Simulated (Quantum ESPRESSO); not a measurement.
# Electron bands of puckered SnTe, 1 layer

Puckered SnTe, 1 layer, a = 4.518 Å in the plane. The plot shows bands computed with PBE in Quantum ESPRESSO. Dots are the computed points. Zero is the top of the valence band.

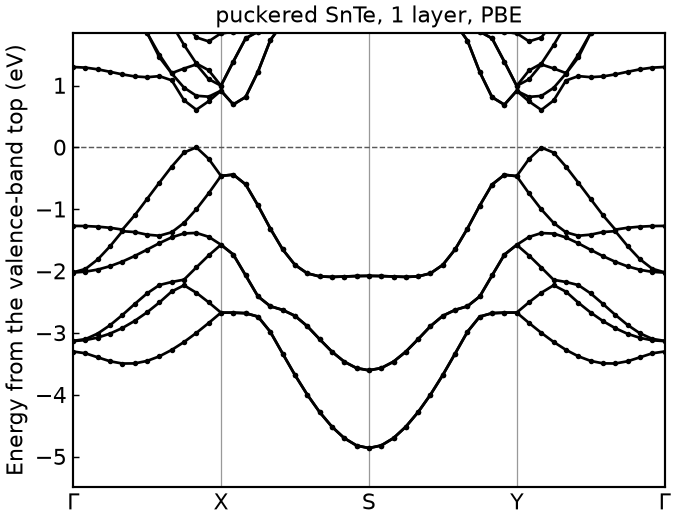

On the lines shown, the highest filled state is between X and Γ (about 17 % of the way from X), the lowest empty one between Y and Γ (about 17 % of the way from Y). The gap is 0.60 eV, only 3 meV less than the smallest vertical one. Another maximum, between Y and Γ (about 17 % of the way from Y), lies only 3 meV lower. Another minimum, between X and Γ (about 17 % of the way from X), lies only 3 meV higher. The uppermost set of filled bands, six in number, spans 4.9 eV on these lines. Spin–orbit coupling is left out.

| point | highest filled (eV) | lowest empty (eV) | difference (eV) |
| --- | --- | --- | --- |
| Γ | −1.27 | 1.30 | 2.57 |
| X | −0.46 | 0.92 | 1.38 |
| S | −2.08 | 2.56 | 4.64 |
| Y | −0.46 | 0.91 | 1.38 |

Some of these levels lie outside the frame of the plot.

Measured cost of this study's runs, whether or not they are used above (Quantum ESPRESSO's pw.x, PBE, SnTe, 4 atoms, cutoff 40 Ry), all on 4 MPI ranks of Arm Neoverse V1, shared host:

| run | k-mesh | wall time |
| --- | --- | --- |
| SCF | 8×8×1 | 56 s |
| bands at fixed density | – | 71 s |

Each time is that of one step. Some steps read the files of earlier runs, which need not all be listed here.

[This study's Quantum ESPRESSO runs used version 7.5.]
